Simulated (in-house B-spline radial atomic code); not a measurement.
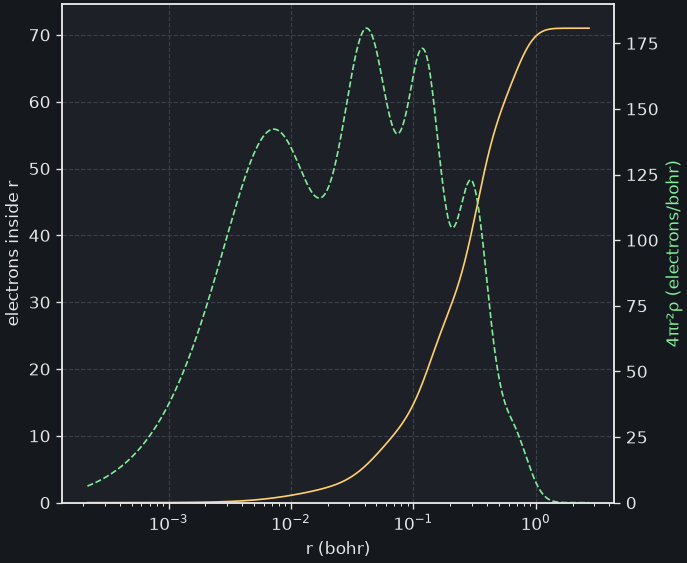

U²¹⁺ (Z = 92, 71 electrons) in the configuration [Xe] 4f14 5d3 (high spin). Computed with an in-house B-spline radial code: scalar-relativistic (spin-free one-electron X2C) BLYP, spin-polarised, spherical fractional occupations, Fermi nucleus, basis-set limit. Radial functions and radii carry no picture-change correction.

The plot shows the number of electrons inside radius r (solid) and the radial density 4πr²ρ (dashed).

Question: What does the plot show?

Answer: The count levels off at 71 electrons. Half of them lie within 0.258 bohr, 90 % within 0.672 bohr and 99 % within 1.08 bohr. The radial density has minima at 0.017, 0.074 and 0.21 bohr, where the count stands at 2.0, 10.8 and 30.1; these part the shells that the density resolves.

The calculation behind this took 0.33 s (wall time) on one thread (processor not recorded).
